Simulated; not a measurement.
Molecular dynamics, with input and output: Si2H7OF (part 1 of 4)

Si2H7OF, computed with RKS PBE0-D4/def2-SVP.

It belongs to a series of runs on one base structure; here: dynamics from the highest image of the converged band.

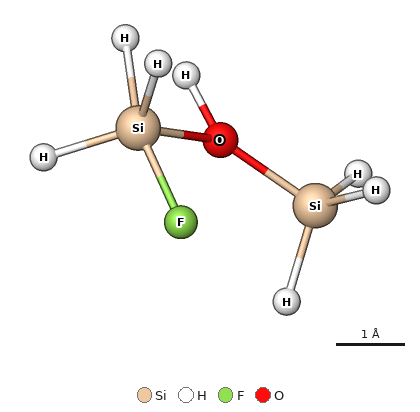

**Figure 1.** The structure as given in the input (ball-and-stick view, seen at a tilt). Bond lengths as drawn: F–Si 1.67 Å, H–O 1.11 Å, H–Si 1.48 to 1.72 Å and O–Si 1.71 to 1.84 Å.

### Input file
```yaml
crystal:
  periodic: [false, false, false]
  atoms:
    - { symbol: Si, position_ang: [-0.051298, -0.163492, -0.036382] }
    - { symbol: H, position_ang: [0.004935, 0.324597, 1.611277] }
    - { symbol: H, position_ang: [0.314342, 1.217368, -0.448843] }
    - { symbol: F, position_ang: [-0.676952, -0.720749, -1.476354] }
    - { symbol: H, position_ang: [1.007438, -1.175692, 0.207957] }
    - { symbol: O, position_ang: [-1.702538, -0.457442, 0.721575] }
    - { symbol: Si, position_ang: [-3.249351, -0.766529, 0.052029] }
    - { symbol: H, position_ang: [-3.227609, -2.112992, -0.570126] }
    - { symbol: H, position_ang: [-4.191328, -0.719921, 1.20266] }
    - { symbol: H, position_ang: [-3.56861, 0.297993, -0.93355] }
    - { symbol: H, position_ang: [-1.125828, -0.002243, 1.547557] }
basis:
  gaussian: { orbitals: def2-SVP }
hamiltonian:
  xc: pbe0
  dispersion: d4
md:
  timestep: 0.5
  n_steps: 200
  ensemble: nve
  temperature: 300.0
  initial_velocities: maxwell_boltzmann
  seed: 11295
```

Hardware: 2 threads of Arm Neoverse V2, 24 GiB of memory available, shared host.

Launched with:
```bash
dft run input.yaml --threads 2 --pin off --max-ram 3072MiB --backend cpu --events-out ev --progress --plain --runs-dir out
```

### Log
```
Engine: dft, aarch64-unknown-linux-gnu
Functional definition: PBE0
  parameter a = 0.25
  parameter kappa = 0.804
  parameter beta = 0.06672455060314922
  exchange = (1 - a)*pbe_x(kappa = kappa, mu = beta*pi^2/3) + a*exact_x
  correlation = pbe_c(beta = beta)
1007 factors; integrals over basis functions are off by at most 4.9e-4 eV
mean field evaluation 1: about -20610.1924 eV, gradient 4.5e1 eV
mean field evaluation 2: about -20605.6935 eV, gradient 6.8e1 eV
mean field evaluation 4: about -20613.4397 eV, gradient 3.0e0 eV
mean field evaluation 8: about -20613.4544 eV, gradient 1.2e-2 eV
mean field -20613.45435518 eV, -757.5304752516 hartree, gradient 7.3e-5 eV, S^2 0.000000; 0 other end points of the search recorded, 0 dependent functions left out
the calculation of the forces begins
reference -20613.45438400 eV, -757.5304763109 hartree; 26, 26 occupied and 73, 73 virtual orbitals, 1007 factors
md step     0: t =     0.00 fs  T =   300.0 K  F+E_penalty+E_count = -20613.63618115 eV  E_kin = 0.349002 eV  conserved = -20613.28717916 eV  (22 SCF iters)
these checks for a lower state are left out or cut short: starts, cluster_reference, orbital_swaps, neighbouring_geometries, increment
1007 factors; integrals over basis functions are off by at most 4.7e-4 eV
mean field evaluation 16: about -20613.4471 eV, gradient 8.7e-6 eV
mean field -20613.44706692 eV, -757.5302074130 hartree, gradient 1.9e-5 eV, S^2 0.000000; 0 other end points of the search recorded, 0 dependent functions left out
the calculation of the forces begins
reference -20613.44709574 eV, -757.5302084720 hartree; 26, 26 occupied and 73, 73 virtual orbitals, 1007 factors
md step     1: t =     0.50 fs  T =   293.7 K  F+E_penalty+E_count = -20613.62887183 eV  E_kin = 0.341717 eV  conserved = -20613.28715523 eV  (25 SCF iters)
[... from here on the SCF iterations and repeated set-up lines of each step are left out, up to the last step ...]
md step     2: t =     1.00 fs  T =   275.9 K  F+E_penalty+E_count = -20613.60798095 eV  E_kin = 0.321004 eV  conserved = -20613.28697664 eV  (25 SCF iters)
md step     3: t =     1.50 fs  T =   249.2 K  F+E_penalty+E_count = -20613.57653096 eV  E_kin = 0.289870 eV  conserved = -20613.28666052 eV  (25 SCF iters)
md step     4: t =     2.00 fs  T =   217.8 K  F+E_penalty+E_count = -20613.53965819 eV  E_kin = 0.253395 eV  conserved = -20613.28626303 eV  (25 SCF iters)
md step     5: t =     2.50 fs  T =   187.2 K  F+E_penalty+E_count = -20613.50369680 eV  E_kin = 0.217821 eV  conserved = -20613.28587558 eV  (25 SCF iters)
md step     6: t =     3.00 fs  T =   162.6 K  F+E_penalty+E_count = -20613.47475933 eV  E_kin = 0.189161 eV  conserved = -20613.28559808 eV  (24 SCF iters)
md step     7: t =     3.50 fs  T =   147.6 K  F+E_penalty+E_count = -20613.45720272 eV  E_kin = 0.171699 eV  conserved = -20613.28550421 eV  (24 SCF iters)
md step     8: t =     4.00 fs  T =   143.5 K  F+E_penalty+E_count = -20613.45250943 eV  E_kin = 0.166899 eV  conserved = -20613.28561091 eV  (24 SCF iters)
md step     9: t =     4.50 fs  T =   148.8 K  F+E_penalty+E_count = -20613.45902141 eV  E_kin = 0.173148 eV  conserved = -20613.28587382 eV  (24 SCF iters)
md step    10: t =     5.00 fs  T =   160.2 K  F+E_penalty+E_count = -20613.47261020 eV  E_kin = 0.186403 eV  conserved = -20613.28620720 eV  (24 SCF iters)
md step    11: t =     5.50 fs  T =   173.2 K  F+E_penalty+E_count = -20613.48798153 eV  E_kin = 0.201463 eV  conserved = -20613.28651889 eV  (23 SCF iters)
md step    12: t =     6.00 fs  T =   183.4 K  F+E_penalty+E_count = -20613.50009907 eV  E_kin = 0.213359 eV  conserved = -20613.28674017 eV  (24 SCF iters)
md step    13: t =     6.50 fs  T =   187.8 K  F+E_penalty+E_count = -20613.50527578 eV  E_kin = 0.218437 eV  conserved = -20613.28683832 eV  (24 SCF iters)
md step    14: t =     7.00 fs  T =   184.7 K  F+E_penalty+E_count = -20613.50172320 eV  E_kin = 0.214908 eV  conserved = -20613.28681502 eV  (24 SCF iters)
md step    15: t =     7.50 fs  T =   174.4 K  F+E_penalty+E_count = -20613.48958209 eV  E_kin = 0.202889 eV  conserved = -20613.28669292 eV  (24 SCF iters)
md step    16: t =     8.00 fs  T =   158.3 K  F+E_penalty+E_count = -20613.47060452 eV  E_kin = 0.184101 eV  conserved = -20613.28650357 eV  (24 SCF iters)
md step    17: t =     8.50 fs  T =   138.7 K  F+E_penalty+E_count = -20613.44766681 eV  E_kin = 0.161387 eV  conserved = -20613.28627936 eV  (24 SCF iters)
md step    18: t =     9.00 fs  T =   118.8 K  F+E_penalty+E_count = -20613.42424448 eV  E_kin = 0.138192 eV  conserved = -20613.28605207 eV  (23 SCF iters)
md step    19: t =     9.50 fs  T =   101.5 K  F+E_penalty+E_count = -20613.40390803 eV  E_kin = 0.118059 eV  conserved = -20613.28584910 eV  (24 SCF iters)
md step    20: t =    10.00 fs  T =    89.5 K  F+E_penalty+E_count = -20613.38986942 eV  E_kin = 0.104175 eV  conserved = -20613.28569415 eV  (22 SCF iters)
md step    21: t =    10.50 fs  T =    85.1 K  F+E_penalty+E_count = -20613.38458334 eV  E_kin = 0.098976 eV  conserved = -20613.28560747 eV  (22 SCF iters)
md step    22: t =    11.00 fs  T =    89.2 K  F+E_penalty+E_count = -20613.38941860 eV  E_kin = 0.103815 eV  conserved = -20613.28560355 eV  (22 SCF iters)
md step    23: t =    11.50 fs  T =   102.1 K  F+E_penalty+E_count = -20613.40443140 eV  E_kin = 0.118744 eV  conserved = -20613.28568772 eV  (22 SCF iters)
md step    24: t =    12.00 fs  T =   122.4 K  F+E_penalty+E_count = -20613.42828147 eV  E_kin = 0.142426 eV  conserved = -20613.28585538 eV  (24 SCF iters)
md step    25: t =    12.50 fs  T =   148.0 K  F+E_penalty+E_count = -20613.45831666 eV  E_kin = 0.172227 eV  conserved = -20613.28609004 eV  (25 SCF iters)
md step    26: t =    13.00 fs  T =   175.8 K  F+E_penalty+E_count = -20613.49084184 eV  E_kin = 0.204476 eV  conserved = -20613.28636572 eV  (25 SCF iters)
md step    27: t =    13.50 fs  T =   201.9 K  F+E_penalty+E_count = -20613.52155357 eV  E_kin = 0.234907 eV  conserved = -20613.28664658 eV  (25 SCF iters)
md step    28: t =    14.00 fs  T =   222.8 K  F+E_penalty+E_count = -20613.54611696 eV  E_kin = 0.259228 eV  conserved = -20613.28688931 eV  (25 SCF iters)
md step    29: t =    14.50 fs  T =   235.4 K  F+E_penalty+E_count = -20613.56084431 eV  E_kin = 0.273793 eV  conserved = -20613.28705131 eV  (25 SCF iters)
md step    30: t =    15.00 fs  T =   237.5 K  F+E_penalty+E_count = -20613.56339226 eV  E_kin = 0.276301 eV  conserved = -20613.28709089 eV  (25 SCF iters)
md step    31: t =    15.50 fs  T =   229.0 K  F+E_penalty+E_count = -20613.55338711 eV  E_kin = 0.266406 eV  conserved = -20613.28698160 eV  (24 SCF iters)
md step    32: t =    16.00 fs  T =   211.5 K  F+E_penalty+E_count = -20613.53279795 eV  E_kin = 0.246072 eV  conserved = -20613.28672598 eV  (24 SCF iters)
md step    33: t =    16.50 fs  T =   188.7 K  F+E_penalty+E_count = -20613.50585612 eV  E_kin = 0.219491 eV  conserved = -20613.28636520 eV  (24 SCF iters, 3 dispersion substeps)
md step    34: t =    17.00 fs  T =   165.4 K  F+E_penalty+E_count = -20613.47837222 eV  E_kin = 0.192393 eV  conserved = -20613.28597970 eV  (24 SCF iters, 3 dispersion substeps)
md step    35: t =    17.50 fs  T =   146.8 K  F+E_penalty+E_count = -20613.45646781 eV  E_kin = 0.170797 eV  conserved = -20613.28567046 eV  (24 SCF iters, 3 dispersion substeps)
md step    36: t =    18.00 fs  T =   137.1 K  F+E_penalty+E_count = -20613.44501782 eV  E_kin = 0.159493 eV  conserved = -20613.28552478 eV  (24 SCF iters, 3 dispersion substeps)
md step    37: t =    18.50 fs  T =   138.2 K  F+E_penalty+E_count = -20613.44631683 eV  E_kin = 0.160735 eV  conserved = -20613.28558201 eV  (24 SCF iters, 3 dispersion substeps)
md step    38: t =    19.00 fs  T =   149.3 K  F+E_penalty+E_count = -20613.45948042 eV  E_kin = 0.173663 eV  conserved = -20613.28581745 eV  (24 SCF iters, 3 dispersion substeps)
md step    39: t =    19.50 fs  T =   167.3 K  F+E_penalty+E_count = -20613.48081369 eV  E_kin = 0.194659 eV  conserved = -20613.28615499 eV  (24 SCF iters, 3 dispersion substeps)
md step    40: t =    20.00 fs  T =   187.8 K  F+E_penalty+E_count = -20613.50496555 eV  E_kin = 0.218466 eV  conserved = -20613.28649939 eV  (24 SCF iters, 3 dispersion substeps)
md step    41: t =    20.50 fs  T =   206.0 K  F+E_penalty+E_count = -20613.52639301 eV  E_kin = 0.239623 eV  conserved = -20613.28677003 eV  (24 SCF iters, 3 dispersion substeps)
md step    42: t =    21.00 fs  T =   218.1 K  F+E_penalty+E_count = -20613.54063141 eV  E_kin = 0.253711 eV  conserved = -20613.28691995 eV  (24 SCF iters, 3 dispersion substeps)
md step    43: t =    21.50 fs  T =   221.9 K  F+E_penalty+E_count = -20613.54506694 eV  E_kin = 0.258129 eV  conserved = -20613.28693779 eV  (24 SCF iters, 3 dispersion substeps)
md step    44: t =    22.00 fs  T =   216.9 K  F+E_penalty+E_count = -20613.53916277 eV  E_kin = 0.252324 eV  conserved = -20613.28683861 eV  (23 SCF iters, 3 dispersion substeps)
md step    45: t =    22.50 fs  T =   204.3 K  F+E_penalty+E_count = -20613.52426676 eV  E_kin = 0.237615 eV  conserved = -20613.28665130 eV  (24 SCF iters, 3 dispersion substeps)
md step    46: t =    23.00 fs  T =   186.3 K  F+E_penalty+E_count = -20613.50318286 eV  E_kin = 0.216774 eV  conserved = -20613.28640889 eV  (25 SCF iters, 3 dispersion substeps)
md step    47: t =    23.50 fs  T =   166.3 K  F+E_penalty+E_count = -20613.47965510 eV  E_kin = 0.193512 eV  conserved = -20613.28614279 eV  (25 SCF iters, 3 dispersion substeps)
md step    48: t =    24.00 fs  T =   147.8 K  F+E_penalty+E_count = -20613.45785507 eV  E_kin = 0.171973 eV  conserved = -20613.28588219 eV  (25 SCF iters, 3 dispersion substeps)
md step    49: t =    24.50 fs  T =   134.3 K  F+E_penalty+E_count = -20613.44190345 eV  E_kin = 0.156250 eV  conserved = -20613.28565313 eV  (25 SCF iters, 3 dispersion substeps)
md step    50: t =    25.00 fs  T =   128.9 K  F+E_penalty+E_count = -20613.43543868 eV  E_kin = 0.149960 eV  conserved = -20613.28547844 eV  (25 SCF iters, 3 dispersion substeps)
md step    51: t =    25.50 fs  T =   134.0 K  F+E_penalty+E_count = -20613.44124025 eV  E_kin = 0.155864 eV  conserved = -20613.28537649 eV  (25 SCF iters, 3 dispersion substeps)
md step    52: t =    26.00 fs  T =   150.9 K  F+E_penalty+E_count = -20613.46092693 eV  E_kin = 0.175566 eV  conserved = -20613.28536048 eV  (25 SCF iters, 3 dispersion substeps)
md step    53: t =    26.50 fs  T =   179.9 K  F+E_penalty+E_count = -20613.49474920 eV  E_kin = 0.209312 eV  conserved = -20613.28543700 eV  (24 SCF iters, 3 dispersion substeps)
md step    54: t =    27.00 fs  T =   219.9 K  F+E_penalty+E_count = -20613.54148114 eV  E_kin = 0.255874 eV  conserved = -20613.28560665 eV  (24 SCF iters, 3 dispersion substeps)
md step    55: t =    27.50 fs  T =   268.6 K  F+E_penalty+E_count = -20613.59837854 eV  E_kin = 0.312510 eV  conserved = -20613.28586850 eV  (24 SCF iters, 3 dispersion substeps)
md step    56: t =    28.00 fs  T =   322.3 K  F+E_penalty+E_count = -20613.66119378 eV  E_kin = 0.374981 eV  conserved = -20613.28621290 eV  (24 SCF iters, 3 dispersion substeps)
md step    57: t =    28.50 fs  T =   376.7 K  F+E_penalty+E_count = -20613.72485646 eV  E_kin = 0.438261 eV  conserved = -20613.28659591 eV  (24 SCF iters, 3 dispersion substeps)
md step    58: t =    29.00 fs  T =   428.3 K  F+E_penalty+E_count = -20613.78527842 eV  E_kin = 0.498242 eV  conserved = -20613.28703650 eV  (25 SCF iters, 3 dispersion substeps)
md step    59: t =    29.50 fs  T =   472.8 K  F+E_penalty+E_count = -20613.83758780 eV  E_kin = 0.550074 eV  conserved = -20613.28751392 eV  (24 SCF iters, 3 dispersion substeps)
md step    60: t =    30.00 fs  T =   505.3 K  F+E_penalty+E_count = -20613.87566253 eV  E_kin = 0.587850 eV  conserved = -20613.28781210 eV  (24 SCF iters, 3 dispersion substeps)
md step    61: t =    30.50 fs  T =   523.9 K  F+E_penalty+E_count = -20613.89704980 eV  E_kin = 0.609422 eV  conserved = -20613.28762767 eV  (24 SCF iters, 3 dispersion substeps)
md step    62: t =    31.00 fs  T =   533.4 K  F+E_penalty+E_count = -20613.90731408 eV  E_kin = 0.620577 eV  conserved = -20613.28673739 eV  (24 SCF iters, 3 dispersion substeps)
md step    63: t =    31.50 fs  T =   547.3 K  F+E_penalty+E_count = -20613.92214874 eV  E_kin = 0.636699 eV  conserved = -20613.28545007 eV  (24 SCF iters, 3 dispersion substeps)
md step    64: t =    32.00 fs  T =   582.0 K  F+E_penalty+E_count = -20613.96177142 eV  E_kin = 0.677040 eV  conserved = -20613.28473181 eV  (24 SCF iters, 3 dispersion substeps)
md step    65: t =    32.50 fs  T =   646.0 K  F+E_penalty+E_count = -20614.03685248 eV  E_kin = 0.751551 eV  conserved = -20613.28530193 eV  (24 SCF iters, 3 dispersion substeps)
md step    66: t =    33.00 fs  T =   732.4 K  F+E_penalty+E_count = -20614.13870154 eV  E_kin = 0.851998 eV  conserved = -20613.28670337 eV  (25 SCF iters, 3 dispersion substeps)
md step    67: t =    33.50 fs  T =   823.5 K  F+E_penalty+E_count = -20614.24587977 eV  E_kin = 0.958016 eV  conserved = -20613.28786345 eV  (25 SCF iters, 3 dispersion substeps)
md step    68: t =    34.00 fs  T =   903.9 K  F+E_penalty+E_count = -20614.33978032 eV  E_kin = 1.051558 eV  conserved = -20613.28822266 eV  (25 SCF iters, 3 dispersion substeps)
md step    69: t =    34.50 fs  T =   967.7 K  F+E_penalty+E_count = -20614.41365698 eV  E_kin = 1.125735 eV  conserved = -20613.28792209 eV  (24 SCF iters, 3 dispersion substeps)
md step    70: t =    35.00 fs  T =  1017.8 K  F+E_penalty+E_count = -20614.47138538 eV  E_kin = 1.184014 eV  conserved = -20613.28737106 eV  (24 SCF iters, 3 dispersion substeps)
md step    71: t =    35.50 fs  T =  1060.8 K  F+E_penalty+E_count = -20614.52096393 eV  E_kin = 1.234061 eV  conserved = -20613.28690276 eV  (24 SCF iters, 3 dispersion substeps)
md step    72: t =    36.00 fs  T =  1102.0 K  F+E_penalty+E_count = -20614.56854544 eV  E_kin = 1.281943 eV  conserved = -20613.28660278 eV  (24 SCF iters, 3 dispersion substeps)
md step    73: t =    36.50 fs  T =  1144.3 K  F+E_penalty+E_count = -20614.61770559 eV  E_kin = 1.331199 eV  conserved = -20613.28650645 eV  (24 SCF iters, 3 dispersion substeps)
md step    74: t =    37.00 fs  T =  1189.0 K  F+E_penalty+E_count = -20614.66986850 eV  E_kin = 1.383170 eV  conserved = -20613.28669885 eV  (24 SCF iters, 3 dispersion substeps)
md step    75: t =    37.50 fs  T =  1233.9 K  F+E_penalty+E_count = -20614.72278955 eV  E_kin = 1.435491 eV  conserved = -20613.28729879 eV  (24 SCF iters, 3 dispersion substeps)
md step    76: t =    38.00 fs  T =  1271.9 K  F+E_penalty+E_count = -20614.76780465 eV  E_kin = 1.479622 eV  conserved = -20613.28818272 eV  (24 SCF iters, 3 dispersion substeps)
md step    77: t =    38.50 fs  T =  1292.2 K  F+E_penalty+E_count = -20614.79200369 eV  E_kin = 1.503274 eV  conserved = -20613.28873011 eV  (24 SCF iters, 3 dispersion substeps)
md step    78: t =    39.00 fs  T =  1290.0 K  F+E_penalty+E_count = -20614.78885705 eV  E_kin = 1.500766 eV  conserved = -20613.28809092 eV  (24 SCF iters, 3 dispersion substeps)
md step    79: t =    39.50 fs  T =  1275.9 K  F+E_penalty+E_count = -20614.77042649 eV  E_kin = 1.484309 eV  conserved = -20613.28611773 eV  (25 SCF iters, 3 dispersion substeps)
md step    80: t =    40.00 fs  T =  1274.8 K  F+E_penalty+E_count = -20614.76739724 eV  E_kin = 1.483024 eV  conserved = -20613.28437282 eV  (23 SCF iters, 3 dispersion substeps)
md step    81: t =    40.50 fs  T =  1307.1 K  F+E_penalty+E_count = -20614.80543154 eV  E_kin = 1.520643 eV  conserved = -20613.28478854 eV  (23 SCF iters, 3 dispersion substeps)
md step    82: t =    41.00 fs  T =  1368.1 K  F+E_penalty+E_count = -20614.87847135 eV  E_kin = 1.591603 eV  conserved = -20613.28686838 eV  (23 SCF iters, 3 dispersion substeps)
md step    83: t =    41.50 fs  T =  1433.0 K  F+E_penalty+E_count = -20614.95549915 eV  E_kin = 1.667029 eV  conserved = -20613.28846981 eV  (23 SCF iters, 3 dispersion substeps)
md step    84: t =    42.00 fs  T =  1480.4 K  F+E_penalty+E_count = -20615.01082068 eV  E_kin = 1.722188 eV  conserved = -20613.28863282 eV  (23 SCF iters, 3 dispersion substeps)
md step    85: t =    42.50 fs  T =  1505.9 K  F+E_penalty+E_count = -20615.03979039 eV  E_kin = 1.751906 eV  conserved = -20613.28788411 eV  (23 SCF iters, 3 dispersion substeps)
md step    86: t =    43.00 fs  T =  1517.8 K  F+E_penalty+E_count = -20615.05272610 eV  E_kin = 1.765683 eV  conserved = -20613.28704320 eV  (23 SCF iters, 3 dispersion substeps)
md step    87: t =    43.50 fs  T =  1526.4 K  F+E_penalty+E_count = -20615.06229789 eV  E_kin = 1.775738 eV  conserved = -20613.28655980 eV  (24 SCF iters, 3 dispersion substeps)
md step    88: t =    44.00 fs  T =  1538.0 K  F+E_penalty+E_count = -20615.07568883 eV  E_kin = 1.789233 eV  conserved = -20613.28645591 eV  (24 SCF iters, 3 dispersion substeps)
md step    89: t =    44.50 fs  T =  1553.9 K  F+E_penalty+E_count = -20615.09439832 eV  E_kin = 1.807723 eV  conserved = -20613.28667505 eV  (24 SCF iters, 3 dispersion substeps)
md step    90: t =    45.00 fs  T =  1571.7 K  F+E_penalty+E_count = -20615.11561716 eV  E_kin = 1.828401 eV  conserved = -20613.28721586 eV  (24 SCF iters, 3 dispersion substeps)
md step    91: t =    45.50 fs  T =  1584.8 K  F+E_penalty+E_count = -20615.13176536 eV  E_kin = 1.843715 eV  conserved = -20613.28805018 eV  (27 SCF iters, 3 dispersion substeps)
md step    92: t =    46.00 fs  T =  1583.2 K  F+E_penalty+E_count = -20615.13058856 eV  E_kin = 1.841786 eV  conserved = -20613.28880218 eV  (24 SCF iters, 3 dispersion substeps)
md step    93: t =    46.50 fs  T =  1558.5 K  F+E_penalty+E_count = -20615.10180100 eV  E_kin = 1.813082 eV  conserved = -20613.28871856 eV  (27 SCF iters, 3 dispersion substeps)
md step    94: t =    47.00 fs  T =  1514.4 K  F+E_penalty+E_count = -20615.04899879 eV  E_kin = 1.761808 eV  conserved = -20613.28719102 eV  (27 SCF iters, 3 dispersion substeps)
md step    95: t =    47.50 fs  T =  1471.9 K  F+E_penalty+E_count = -20614.99723904 eV  E_kin = 1.712314 eV  conserved = -20613.28492506 eV  (27 SCF iters, 3 dispersion substeps)
md step    96: t =    48.00 fs  T =  1458.4 K  F+E_penalty+E_count = -20614.98066280 eV  E_kin = 1.696561 eV  conserved = -20613.28410214 eV  (27 SCF iters, 3 dispersion substeps)
md step    97: t =    48.50 fs  T =  1483.2 K  F+E_penalty+E_count = -20615.01123155 eV  E_kin = 1.725510 eV  conserved = -20613.28572140 eV  (28 SCF iters, 3 dispersion substeps)
md step    98: t =    49.00 fs  T =  1527.6 K  F+E_penalty+E_count = -20615.06513982 eV  E_kin = 1.777108 eV  conserved = -20613.28803166 eV  (27 SCF iters, 3 dispersion substeps)
md step    99: t =    49.50 fs  T =  1562.6 K  F+E_penalty+E_count = -20615.10696054 eV  E_kin = 1.817874 eV  conserved = -20613.28908689 eV  (27 SCF iters, 3 dispersion substeps)
md step   100: t =    50.00 fs  T =  1572.8 K  F+E_penalty+E_count = -20615.11840798 eV  E_kin = 1.829706 eV  conserved = -20613.28870163 eV  (25 SCF iters, 3 dispersion substeps)
md step   101: t =    50.50 fs  T =  1560.7 K  F+E_penalty+E_count = -20615.10329948 eV  E_kin = 1.815632 eV  conserved = -20613.28766749 eV  (27 SCF iters, 3 dispersion substeps)
```

Cost: the PBE0-D4/def2-SVP dynamics run behind this (11 atoms in its input) took 5.4 min of wall time on 2 threads of Arm Neoverse V2. The machine was shared, so the time is rough. The program was a development build.
